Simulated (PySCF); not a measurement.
# C2H7ClOSi: electronic excitations at several levels of theory

Aim: compute the electronic excitations of C2H7ClOSi (`CCO[SiH2]Cl`) at several levels, and see how far they spread and what each costs.

The runs use PySCF 2.14.0, with density-fitted response routines of our own; the level of theory stands in each step. All values are computed, except where a source is named. Atoms are numbered from 0 throughout.

## Step 1: The starting structure

12 atoms, charge 0, multiplicity 1; geometry from: GFN2-xTB. The atoms were then displaced at random by about 0.01 Å, so the start is not that level's minimum.

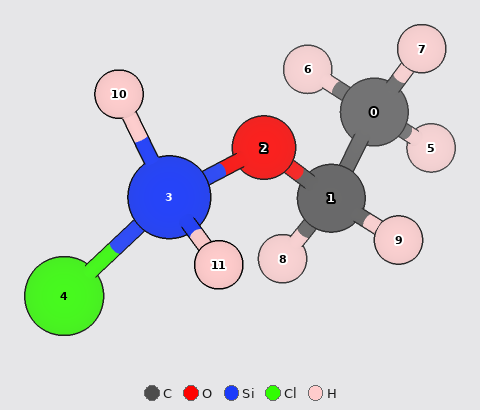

The starting geometry (carbon dark grey, oxygen red, silicon blue, chlorine green, hydrogen pink), atoms numbered.

## Step 2: Relaxing the molecule at PBE0-D3(BJ)/def2-SVP

What the job is given:

```
{"job": {"xc": "PBE0", "basis": "def2-SVP", "d3": "d3bj", "grid": 1, "shake": 0.01, "kind": "geom"}, "charge": 0, "multiplicity": 1}
C     -1.855150    -0.020450     0.394730
C     -0.599760    -0.376480    -0.337330
O      0.406860     0.520330     0.018170
Si     2.061590     0.460030    -0.125170
Cl     2.727220    -1.304380     0.579210
H     -2.680160    -0.665080     0.098960
H     -1.716300    -0.059570     1.465560
H     -2.142510     1.029550     0.133820
H     -0.298150    -1.389620    -0.057170
H     -0.743290    -0.323230    -1.410660
H      2.400170     1.566900     0.734380
H      2.479180     0.533730    -1.503520
```

Launch:

```bash
> OMP_NUM_THREADS=1 python probes_run.py task.json out
```

The driver reads the jobs from task.json and runs them one after another.

Log:

```text
step   0  E = -904.61925113  max force = 0.037336
step   1  E = -904.62568249  max force = 0.008505
step   2  E = -904.62600388  max force = 0.004299
step   3  E = -904.62612859  max force = 0.001759
step   4  E = -904.62618006  max force = 0.001416
step   5  E = -904.62623497  max force = 0.002192
step   6  E = -904.62626594  max force = 0.001475
step   7  E = -904.62628321  max force = 0.000668
step   8  E = -904.62628757  max force = 0.000289
optimisation converged
```

Run time: 32 s. Hardware: 1 thread of Arm Neoverse V2, shared host; peak memory 0.47 GiB.

Relaxation path:

```tsv
step	energy from step 0 (eV)	largest force component (eV/Å)
0	0.0000	1.9199
1	-0.1750	0.4373
2	-0.1838	0.2211
3	-0.1871	0.0905
4	-0.1885	0.0728
5	-0.1900	0.1127
6	-0.1909	0.0758
7	-0.1914	0.0343
8	-0.1915	0.0149
```

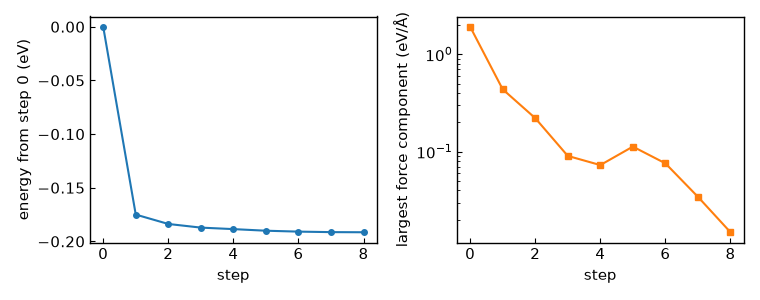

Energy and largest force along the relaxation.

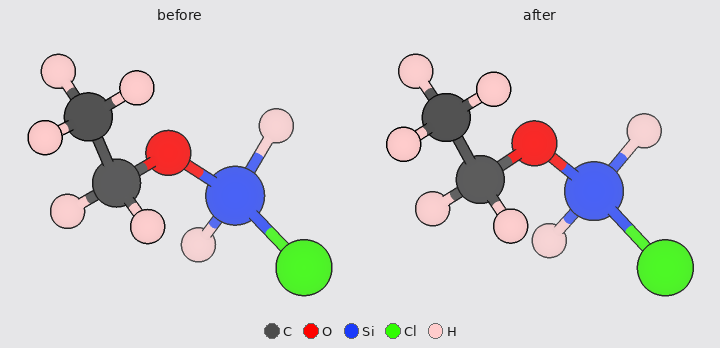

Before and after, at one scale.

Distances of close pairs at the start and the end, largest changes first:

```tsv
bond	before (Å)	after (Å)	change (Å)
Si3–Cl4	2.013	2.073	+0.060
Si3–H11	1.442	1.490	+0.048
Si3–H10	1.442	1.481	+0.039
C1–H9	1.084	1.107	+0.022
C1–O2	1.394	1.414	+0.020
C0–H6	1.081	1.100	+0.019
C0–H7	1.119	1.100	-0.019
O2–Si3	1.662	1.648	-0.014
```

The end geometry stands in the next job.

```tsv
at the end point	value
point group (found at 0.08 Å tolerance)	C1
rotational constants (GHz, main isotopes)	6.376, 1.507, 1.293
dipole moment (D)	1.45
```

## Step 3: Ultraviolet spectrum: LDA/def2-SVPD

What the job is given:

```
{"job": {"kind": "uv", "xc": "LDA", "basis": "def2-SVPD", "ip": true}, "charge": 0, "multiplicity": 1}
C     -0.111217    -0.851621     0.660091
C      1.218734    -1.133779     0.005600
O      2.177943    -0.207514     0.476896
Si     3.797520    -0.291192     0.185476
Cl     4.538671    -2.104610     0.862784
H     -0.875509    -1.557940     0.302983
H     -0.028924    -0.948337     1.752735
H     -0.445285     0.171059     0.431040
H      1.548721    -2.163948     0.232991
H      1.132737    -1.055017    -1.094755
H      4.429762     0.810245     0.947415
H      4.100952    -0.225900    -1.271447
```

With the program's defaults for keys left out, this is: TDDFT LDA/def2-SVPD, vertical, gas phase, core orbitals frozen in the response.

Log:

```text
coarse grid: 10848 points
cycle   1  E = -900.9130441730  dE =  2.879e-01  |g| = 7.570e-01  |ddm| = 4.456e+00
cycle   2  E = -900.2530632616  dE =  6.600e-01  |g| = 1.919e+00  |ddm| = 2.452e+00
cycle   3  E = -901.0218359166  dE = -7.688e-01  |g| = 2.442e-01  |ddm| = 1.909e+00
cycle   4  E = -901.0344697508  dE = -1.263e-02  |g| = 9.841e-02  |ddm| = 4.147e-01
cycle   5  E = -901.0367071830  dE = -2.237e-03  |g| = 2.140e-02  |ddm| = 1.306e-01
cycle   6  E = -901.0368310397  dE = -1.239e-04  |g| = 6.358e-03  |ddm| = 3.943e-02
cycle   7  E = -901.0368406165  dE = -9.577e-06  |g| = 1.588e-03  |ddm| = 9.457e-03
final grid: 94904 points
cycle   8  E = -901.1497737154  dE = -2.739e-05  |g| = 3.798e-03  |ddm| = 6.730e-02
cycle   9  E = -901.1497665370  dE =  7.178e-06  |g| = 6.988e-03  |ddm| = 9.930e-03
cycle  10  E = -901.1497766750  dE = -1.014e-05  |g| = 1.158e-03  |ddm| = 6.677e-03
cycle  11  E = -901.1497769437  dE = -2.686e-07  |g| = 2.188e-04  |ddm| = 1.333e-03
cycle  12  E = -901.1497769551  dE = -1.147e-08  |g| = 3.366e-05  |ddm| = 3.152e-04
cycle  13  E = -901.1497769554  dE = -2.535e-10  |g| = 1.380e-05  |ddm| = 7.580e-05
converged SCF energy = -901.1497769554

Static polarisability (au): isotropic 73.554, principal 64.599 72.174 83.888

Singlet excitations
state   eV       nm        f      main configurations
  1   6.4142    193.3   0.01612   H->L 0.97
  2   6.5941    188.0   0.00552   H->L+1 0.97
  3   6.8339    181.4   0.00709   H-1->L 0.97
  4   7.0130    176.8   0.01138   H-1->L+1 0.96
  5   7.1580    173.2   0.01454   H->L+2 0.97
  6   7.2412    171.2   0.01329   H-2->L 0.96
  7   7.3732    168.2   0.00864   H->L+3 0.97
  8   7.4572    166.3   0.03266   H-2->L+1 0.86
  9   7.5829    163.5   0.01007   H-1->L+2 0.83, H-3->L 0.09
 10   7.6071    163.0   0.01591   H-3->L 0.81

Triplet excitations (Tamm-Dancoff, eV): 6.1989 6.3911 6.5926 6.7991
Vertical ionisation energy (delta-SCF) = 10.3201 eV
```

Run time: 54 s. Hardware: 1 thread of Arm Neoverse V2, shared host; peak memory 0.48 GiB.

The orbitals next to the gap, with their largest atomic shares:

```tsv
orbital	eV	atoms
HOMO−3	-8.22	Cl4 60 %, O2 11 %, C1 8 %
HOMO−2	-7.93	Cl4 52 %, O2 22 %, Si3 8 %
HOMO−1	-7.51	Cl4 38 %, O2 21 %, Si3 12 %
HOMO	-7.10	O2 49 %, C1 15 %, H9 8 %
LUMO	-0.80	Si3 36 %, Cl4 25 %, H11 12 %
LUMO+1	-0.60	Si3 36 %, Cl4 19 %, H11 12 %
LUMO+2	0.00	Si3 31 %, Cl4 15 %, H10 13 %
```

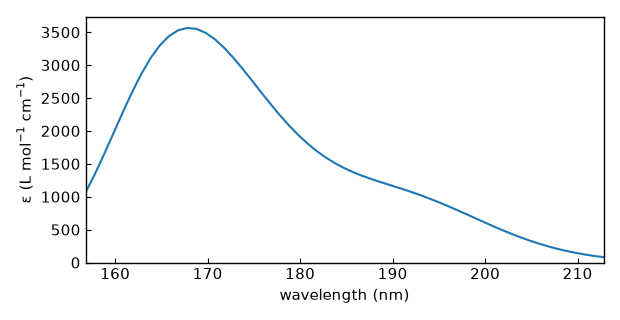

Absorption spectrum: each of the 10 states is a Gaussian band of 0.4 eV half-width at 1/e. Beyond the last state computed it falls off for lack of states.

Further results of this job:

```tsv
property	computed
dipole moment (D)	1.51
polarisability (Å³)	10.90
HOMO–LUMO gap (eV)	6.30
−ε(HOMO) (eV)	7.10
```

## Step 4: Ultraviolet spectrum: PBE/def2-SVPD

Same as in step 3 but for these lines:

```diff
@@ -1,2 +1,2 @@
-{"job": {"kind": "uv", "xc": "LDA", "basis": "def2-SVPD", "ip": true}, "charge": 0, "multiplicity": 1}
+{"job": {"kind": "uv", "xc": "PBE", "basis": "def2-SVPD", "ip": true}, "charge": 0, "multiplicity": 1}
 C     -0.111217    -0.851621     0.660091
```

Method: TDDFT PBE/def2-SVPD, vertical, gas phase, core orbitals frozen in the response.

Log:

```text
coarse grid: 10848 points
cycle   1  E = -904.2869711007  dE =  2.839e-01  |g| = 7.530e-01  |ddm| = 4.501e+00
cycle   2  E = -903.6746014484  dE =  6.124e-01  |g| = 1.857e+00  |ddm| = 2.372e+00
cycle   3  E = -904.3948868408  dE = -7.203e-01  |g| = 2.323e-01  |ddm| = 1.838e+00
cycle   4  E = -904.4064864554  dE = -1.160e-02  |g| = 9.308e-02  |ddm| = 4.006e-01
cycle   5  E = -904.4085674026  dE = -2.081e-03  |g| = 1.998e-02  |ddm| = 1.316e-01
cycle   6  E = -904.4086771780  dE = -1.098e-04  |g| = 5.672e-03  |ddm| = 3.701e-02
cycle   7  E = -904.4086848809  dE = -7.703e-06  |g| = 1.379e-03  |ddm| = 8.859e-03
final grid: 94904 points
cycle   8  E = -904.5526796600  dE = -6.589e-06  |g| = 1.490e-02  |ddm| = 8.151e-02
cycle   9  E = -904.5525383196  dE =  1.413e-04  |g| = 3.083e-02  |ddm| = 3.754e-02
cycle  10  E = -904.5527220341  dE = -1.837e-04  |g| = 3.394e-03  |ddm| = 2.632e-02
cycle  11  E = -904.5527248437  dE = -2.810e-06  |g| = 3.211e-04  |ddm| = 3.590e-03
cycle  12  E = -904.5527248714  dE = -2.766e-08  |g| = 6.642e-05  |ddm| = 6.362e-04
cycle  13  E = -904.5527248725  dE = -1.091e-09  |g| = 2.225e-05  |ddm| = 1.626e-04
cycle  14  E = -904.5527248726  dE = -1.257e-10  |g| = 5.461e-06  |ddm| = 3.583e-05
converged SCF energy = -904.5527248726

Static polarisability (au): isotropic 72.408, principal 63.536 71.113 82.576

Singlet excitations
state   eV       nm        f      main configurations
  1   6.5245    190.0   0.01686   H->L 0.97
  2   6.7191    184.5   0.00492   H->L+1 0.97
  3   6.9582    178.2   0.00709   H-1->L 0.97
  4   7.1489    173.4   0.01402   H-1->L+1 0.95
  5   7.1629    173.1   0.01310   H->L+2 0.97
  6   7.3299    169.1   0.01473   H-2->L 0.96
  7   7.3671    168.3   0.01139   H->L+3 0.97
  8   7.5399    164.4   0.03376   H-2->L+1 0.80, H-1->L+2 0.15
  9   7.6098    162.9   0.00627   H-1->L+2 0.79, H-2->L+1 0.10
 10   7.6937    161.2   0.01803   H-3->L 0.90

Triplet excitations (Tamm-Dancoff, eV): 6.2848 6.4916 6.6804 6.9077
Vertical ionisation energy (delta-SCF) = 10.1983 eV
```

It took 71 s on 1 thread of Arm Neoverse V2, shared host; peak memory 0.63 GiB.

This run: HOMO -7.01 eV, LUMO -0.59 eV; lowest singlet 6.52 eV.

## Step 5: Excited states and response: B3LYP/def2-SVPD

Same as in step 4 but for these lines:

```diff
@@ -1,2 +1,2 @@
-{"job": {"kind": "uv", "xc": "PBE", "basis": "def2-SVPD", "ip": true}, "charge": 0, "multiplicity": 1}
+{"job": {"kind": "uv", "xc": "B3LYP", "basis": "def2-SVPD", "ip": true}, "charge": 0, "multiplicity": 1}
 C     -0.111217    -0.851621     0.660091
```

Method: TDDFT B3LYP/def2-SVPD, vertical, gas phase, core orbitals frozen in the response.

Log:

```text
coarse grid: 10848 points
cycle   1  E = -904.9126201914  dE =  3.090e-01  |g| = 7.051e-01  |ddm| = 4.433e+00
cycle   2  E = -904.6815706207  dE =  2.310e-01  |g| = 1.288e+00  |ddm| = 1.899e+00
cycle   3  E = -905.0099616667  dE = -3.284e-01  |g| = 1.324e-01  |ddm| = 1.193e+00
cycle   4  E = -905.0136039615  dE = -3.642e-03  |g| = 4.635e-02  |ddm| = 2.235e-01
cycle   5  E = -905.0141570292  dE = -5.531e-04  |g| = 6.440e-03  |ddm| = 6.847e-02
cycle   6  E = -905.0141673244  dE = -1.030e-05  |g| = 1.820e-03  |ddm| = 1.220e-02
cycle   7  E = -905.0141681400  dE = -8.156e-07  |g| = 3.908e-04  |ddm| = 3.227e-03
final grid: 94904 points
cycle   8  E = -905.1289937881  dE = -2.264e-05  |g| = 4.210e-03  |ddm| = 6.422e-02
cycle   9  E = -905.1289911255  dE =  2.663e-06  |g| = 5.513e-03  |ddm| = 1.107e-02
cycle  10  E = -905.1289979546  dE = -6.829e-06  |g| = 6.715e-04  |ddm| = 5.479e-03
cycle  11  E = -905.1289980399  dE = -8.535e-08  |g| = 1.803e-04  |ddm| = 8.349e-04
cycle  12  E = -905.1289980470  dE = -7.014e-09  |g| = 2.825e-05  |ddm| = 2.091e-04
cycle  13  E = -905.1289980471  dE = -1.751e-10  |g| = 9.522e-06  |ddm| = 5.267e-05
converged SCF energy = -905.1289980471

Static polarisability (au): isotropic 69.788, principal 61.820 68.875 78.668

Singlet excitations
state   eV       nm        f      main configurations
  1   7.3159    169.5   0.02188   H->L 0.85
  2   7.4326    166.8   0.00571   H->L+1 0.83
  3   7.5791    163.6   0.01155   H-1->L 0.89
  4   7.7571    159.8   0.01098   H-1->L+1 0.86
  5   7.9007    156.9   0.01644   H->L+2 0.83
  6   7.9674    155.6   0.03405   H-2->L 0.88
  7   8.1570    152.0   0.01730   H->L+3 0.72, H-1->L+2 0.22
  8   8.1996    151.2   0.04377   H-2->L+1 0.55, H-1->L+2 0.19, H->L+3 0.11
  9   8.2456    150.4   0.00405   H-1->L+2 0.43, H-3->L 0.17, H-2->L+1 0.17
 10   8.3601    148.3   0.01810   H-3->L 0.64, H-3->L+1 0.13, H-2->L+1 0.12

Triplet excitations (Tamm-Dancoff, eV): 7.0078 7.1640 7.2503 7.5005
Vertical ionisation energy (delta-SCF) = 10.4900 eV
```

Run time: 89 s. Hardware: 1 thread of Arm Neoverse V2, shared host; peak memory 0.79 GiB.

In short: HOMO -8.29 eV, LUMO 0.03 eV; lowest singlet 7.32 eV.

## Step 6: TDDFT and polarisability: PBE0/def2-SVPD

Same as in step 5 but for these lines:

```diff
@@ -1,2 +1,2 @@
-{"job": {"kind": "uv", "xc": "B3LYP", "basis": "def2-SVPD", "ip": true}, "charge": 0, "multiplicity": 1}
+{"job": {"kind": "uv", "xc": "PBE0", "basis": "def2-SVPD", "ip": true}, "charge": 0, "multiplicity": 1}
 C     -0.111217    -0.851621     0.660091
```

Level: TDDFT PBE0/def2-SVPD, vertical, gas phase, core orbitals frozen in the response.

Log:

```text
coarse grid: 10848 points
cycle   1  E = -904.4477854315  dE =  3.074e-01  |g| = 6.326e-01  |ddm| = 4.224e+00
cycle   2  E = -904.3101621035  dE =  1.376e-01  |g| = 1.050e+00  |ddm| = 1.695e+00
cycle   3  E = -904.5279350114  dE = -2.178e-01  |g| = 1.039e-01  |ddm| = 1.012e+00
cycle   4  E = -904.5301744363  dE = -2.239e-03  |g| = 3.446e-02  |ddm| = 1.715e-01
cycle   5  E = -904.5304845938  dE = -3.102e-04  |g| = 4.652e-03  |ddm| = 5.221e-02
cycle   6  E = -904.5304898623  dE = -5.268e-06  |g| = 1.219e-03  |ddm| = 9.156e-03
final grid: 94904 points
cycle   7  E = -904.6385264760  dE = -1.527e-05  |g| = 9.155e-03  |ddm| = 5.746e-02
cycle   8  E = -904.6385089171  dE =  1.756e-05  |g| = 1.330e-02  |ddm| = 1.980e-02
cycle   9  E = -904.6385436789  dE = -3.476e-05  |g| = 1.366e-03  |ddm| = 1.148e-02
cycle  10  E = -904.6385441056  dE = -4.267e-07  |g| = 1.230e-04  |ddm| = 1.455e-03
cycle  11  E = -904.6385441091  dE = -3.517e-09  |g| = 2.699e-05  |ddm| = 2.392e-04
cycle  12  E = -904.6385441093  dE = -1.864e-10  |g| = 8.359e-06  |ddm| = 7.006e-05
converged SCF energy = -904.6385441093

Static polarisability (au): isotropic 69.100, principal 61.123 68.199 77.977

Singlet excitations
state   eV       nm        f      main configurations
  1   7.4599    166.2   0.01825   H->L 0.79, H->L+1 0.12
  2   7.5817    163.5   0.00870   H->L+1 0.76
  3   7.7537    159.9   0.00972   H-1->L 0.84, H->L 0.09
  4   7.9243    156.5   0.01321   H-1->L+1 0.85
  5   8.1387    152.3   0.02016   H->L+2 0.74, H-2->L 0.13
  6   8.1740    151.7   0.03320   H-2->L 0.75, H->L+2 0.14
  7   8.4066    147.5   0.01878   H-2->L+1 0.36, H-1->L+2 0.27, H->L+3 0.21
  8   8.4253    147.2   0.04448   H->L+3 0.39, H-2->L+1 0.34, H-1->L+2 0.10
  9   8.5163    145.6   0.00531   H-1->L+2 0.40, H->L+3 0.29, H-3->L 0.16
 10   8.5967    144.2   0.01685   H-3->L 0.52, H-3->L+1 0.16, H-2->L+1 0.11

Triplet excitations (Tamm-Dancoff, eV): 7.0799 7.2520 7.4013 7.5957
Vertical ionisation energy (delta-SCF) = 10.5158 eV
```

Wall time 86 s (1 thread of Arm Neoverse V2, shared host); peak memory 0.79 GiB.

Key values: HOMO -8.52 eV, LUMO 0.26 eV; lowest singlet 7.46 eV.

## Step 7: Excited states and response: BHandHLYP/def2-SVPD

Same as in step 6 but for these lines:

```diff
@@ -1,2 +1,2 @@
-{"job": {"kind": "uv", "xc": "PBE0", "basis": "def2-SVPD", "ip": true}, "charge": 0, "multiplicity": 1}
+{"job": {"kind": "uv", "xc": "BHandHLYP", "basis": "def2-SVPD", "ip": true}, "charge": 0, "multiplicity": 1}
 C     -0.111217    -0.851621     0.660091
```

With the program's defaults for keys left out, this is: TDDFT BHandHLYP/def2-SVPD, vertical, gas phase, core orbitals frozen in the response.

Log:

```text
coarse grid: 10848 points
cycle   1  E = -904.8496367447  dE =  3.583e-01  |g| = 6.082e-01  |ddm| = 4.139e+00
cycle   2  E = -904.8286487801  dE =  2.099e-02  |g| = 7.200e-01  |ddm| = 1.496e+00
cycle   3  E = -904.9273938153  dE = -9.875e-02  |g| = 6.935e-02  |ddm| = 6.868e-01
cycle   4  E = -904.9283024404  dE = -9.086e-04  |g| = 2.769e-02  |ddm| = 1.223e-01
cycle   5  E = -904.9285114096  dE = -2.090e-04  |g| = 2.142e-03  |ddm| = 4.690e-02
cycle   6  E = -904.9285127066  dE = -1.297e-06  |g| = 4.752e-04  |ddm| = 4.540e-03
final grid: 94904 points
cycle   7  E = -905.0028783105  dE = -1.112e-05  |g| = 2.266e-03  |ddm| = 4.006e-02
cycle   8  E = -905.0028787805  dE = -4.700e-07  |g| = 1.858e-03  |ddm| = 6.881e-03
cycle   9  E = -905.0028796384  dE = -8.579e-07  |g| = 1.285e-04  |ddm| = 2.192e-03
cycle  10  E = -905.0028796408  dE = -2.406e-09  |g| = 9.528e-05  |ddm| = 2.807e-04
cycle  11  E = -905.0028796426  dE = -1.796e-09  |g| = 1.791e-05  |ddm| = 1.123e-04
cycle  12  E = -905.0028796426  dE = -7.594e-11  |g| = 4.059e-06  |ddm| = 2.414e-05
converged SCF energy = -905.0028796426

Static polarisability (au): isotropic 66.721, principal 59.545 66.120 74.499

Singlet excitations
state   eV       nm        f      main configurations
  1   8.1191    152.7   0.02837   H->L 0.47, H-1->L+1 0.17, H-1->L 0.14
  2   8.2599    150.1   0.00180   H->L+1 0.30, H->L+2 0.28, H->L 0.15
  3   8.5311    145.3   0.00460   H-1->L 0.55, H-1->L+2 0.14, H->L 0.13
  4   8.6035    144.1   0.02965   H-1->L+1 0.49, H->L+1 0.14, H-1->L+2 0.10
  5   8.7216    142.2   0.03984   H-2->L+1 0.47, H-2->L 0.32
  6   8.8486    140.1   0.03616   H->L+2 0.40, H->L+1 0.22, H->L 0.11
  7   9.0102    137.6   0.00719   H-1->L+2 0.38, H->L+3 0.25, H-1->L+1 0.10
  8   9.1511    135.5   0.05113   H-2->L 0.34, H-2->L+2 0.17, H-2->L+1 0.16
  9   9.3578    132.5   0.02177   H-3->L 0.30, H->L+3 0.12, H-3->L+1 0.11
 10   9.3913    132.0   0.03628   H-3->L+1 0.45, H-1->L+2 0.12, H->L+3 0.09

Triplet excitations (Tamm-Dancoff, eV): 7.6439 7.8593 8.1578 8.1896
Vertical ionisation energy (delta-SCF) = 10.7603 eV
```

Wall time 89 s (1 thread of Arm Neoverse V2, shared host); peak memory 0.79 GiB.

This run: HOMO -9.98 eV, LUMO 1.02 eV; lowest singlet 8.12 eV.

## Step 8: Excited states and response: CAM-B3LYP/def2-SVPD

Same as in step 7 but for these lines:

```diff
@@ -1,2 +1,2 @@
-{"job": {"kind": "uv", "xc": "BHandHLYP", "basis": "def2-SVPD", "ip": true}, "charge": 0, "multiplicity": 1}
+{"job": {"kind": "uv", "xc": "CAM-B3LYP", "basis": "def2-SVPD", "ip": true}, "charge": 0, "multiplicity": 1}
 C     -0.111217    -0.851621     0.660091
```

Level: TDDFT CAM-B3LYP/def2-SVPD, vertical, gas phase, core orbitals frozen in the response.

Log:

```text
coarse grid: 10848 points
cycle   1  E = -904.8284322953  dE =  3.664e-01  |g| = 6.648e-01  |ddm| = 4.241e+00
cycle   2  E = -904.7690523282  dE =  5.938e-02  |g| = 8.987e-01  |ddm| = 1.610e+00
cycle   3  E = -904.9187732403  dE = -1.497e-01  |g| = 7.970e-02  |ddm| = 7.909e-01
cycle   4  E = -904.9200837830  dE = -1.311e-03  |g| = 2.807e-02  |ddm| = 1.375e-01
cycle   5  E = -904.9202916029  dE = -2.078e-04  |g| = 2.517e-03  |ddm| = 4.678e-02
cycle   6  E = -904.9202934309  dE = -1.828e-06  |g| = 7.311e-04  |ddm| = 6.551e-03
final grid: 94904 points
cycle   7  E = -905.0371241709  dE = -1.833e-05  |g| = 3.167e-03  |ddm| = 3.866e-02
cycle   8  E = -905.0371246541  dE = -4.831e-07  |g| = 2.953e-03  |ddm| = 8.767e-03
cycle   9  E = -905.0371266384  dE = -1.984e-06  |g| = 3.307e-04  |ddm| = 3.251e-03
cycle  10  E = -905.0371266546  dE = -1.624e-08  |g| = 1.694e-04  |ddm| = 4.601e-04
cycle  11  E = -905.0371266603  dE = -5.640e-09  |g| = 2.004e-05  |ddm| = 1.868e-04
cycle  12  E = -905.0371266604  dE = -1.030e-10  |g| = 5.732e-06  |ddm| = 3.653e-05
converged SCF energy = -905.0371266604

Static polarisability (au): isotropic 68.628, principal 61.077 67.874 76.932

Singlet excitations
state   eV       nm        f      main configurations
  1   7.7356    160.3   0.02442   H->L 0.64, H-1->L 0.16
  2   7.8482    158.0   0.00425   H->L+1 0.48, H->L+2 0.18, H-1->L 0.10
  3   8.0892    153.3   0.01066   H-1->L 0.51, H->L 0.23, H-1->L+2 0.08
  4   8.1728    151.7   0.01838   H-1->L+1 0.48, H-1->L+2 0.19, H->L+1 0.12
  5   8.3941    147.7   0.04320   H-2->L 0.49, H-2->L+1 0.29
  6   8.4699    146.4   0.03092   H->L+2 0.39, H->L+1 0.22
  7   8.6349    143.6   0.00900   H-1->L+2 0.38, H->L+3 0.28, H-1->L+1 0.12
  8   8.7300    142.0   0.04644   H-2->L+1 0.28, H-2->L 0.25, H-2->L+2 0.14
  9   8.9186    139.0   0.01459   H-3->L 0.30, H-3->L+1 0.19, H->L+3 0.14
 10   8.9528    138.5   0.02783   H-3->L+1 0.27, H->L+3 0.17, H-1->L+2 0.16

Triplet excitations (Tamm-Dancoff, eV): 7.3207 7.4998 7.7300 7.8468
Vertical ionisation energy (delta-SCF) = 10.7812 eV
```

Wall time 97 s (1 thread of Arm Neoverse V2, shared host); peak memory 0.88 GiB.

Key values: HOMO -9.96 eV, LUMO 1.15 eV; lowest singlet 7.74 eV.

[end of part 1 of 2]
